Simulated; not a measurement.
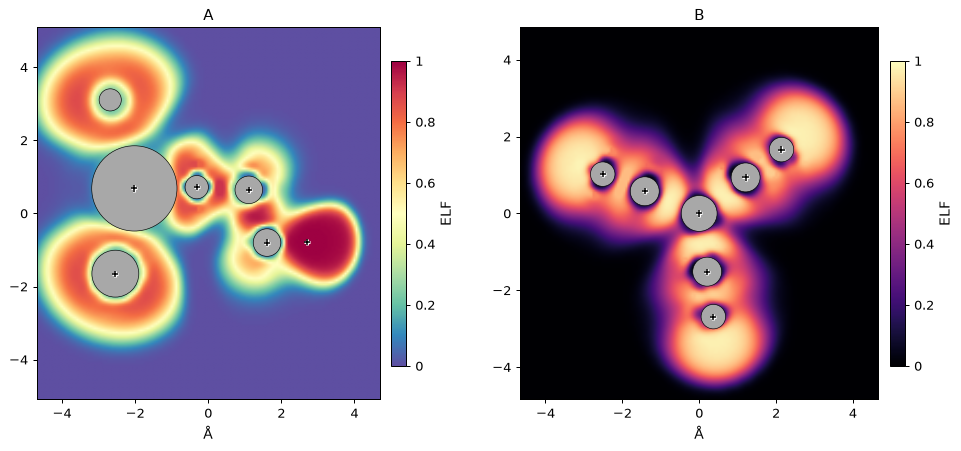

The electron localisation function of 2 systems, each on a plane through atoms (crosses mark nuclei in the plane; grey discs cover the cores).

Level of theory: UKS PBE0-D4/def2-TZVP.

System 1: C$_{2}$H$_{5}$Br$_{4}$NW (charge +1, doublet), the plane of atoms N2, C3 and C4. Geometry: r2SCAN-D4/def2-SVP; core potentials replace the inner electrons of W.

```xyz
13

W     0.3660    0.1676   -1.8825
N     0.4205    0.0772   -0.1770
C     0.3610    0.0515    1.2475
C    -1.0738   -0.0409    1.7586
H     0.9702   -0.8114    1.5766
H     0.8685    0.9663    1.6082
H    -1.0494   -0.0564    2.8578
H    -1.6663    0.8281    1.4386
H    -1.5624   -0.9619    1.4103
Br    2.8143   -0.3112   -2.5732
Br    0.7488    2.4915   -2.3191
Br   -1.9588   -0.0999   -2.3841
Br    0.7613   -2.3003   -2.5617
```

System 2: C$_{3}$BN$_{3}$ (B(CN)3) (charge +1, doublet), the molecular plane. Geometry: B3LYP-D4/def2-SVP.

```xyz
7

B     0.0002    0.0002    0.0036
C     1.5299    0.0152    0.0002
N     2.7108    0.0263   -0.0024
C    -0.7779    1.3173   -0.0066
N    -1.3793    2.3336   -0.0163
C    -0.7515   -1.3321    0.0089
N    -1.3321   -2.3605    0.0124
```

Q: Match each panel to its system.

A: Panel A is system 1, C$_{2}$H$_{5}$Br$_{4}$NW: the plane holds W, N, C, H and Br. C–N (1.43 Å): the ELF peaks at about 0.90 between the atoms, as expected for a covalent bond. Panel B is system 2, C$_{3}$BN$_{3}$: the plane holds B, C and N. C–N (1.18 Å): the ELF peaks at about 0.90 between the atoms: a multiple bond.

Two timed runs behind this (PBE0-D4/def2-TZVP single point; inputs of 7 to 13 atoms) took 19 s of wall time each, on 2 threads of AMD EPYC 7R13, plus one NVIDIA H100 GPU for one of the runs. Launch command of the longer: `dft run in.yaml --threads 2 --pin off --events-out ev --progress --plain --max-ram 32768MiB --backend cuda --devices 0, --max-vram 18GiB`. The hosts and some GPUs were shared with other jobs. The program was a development build.
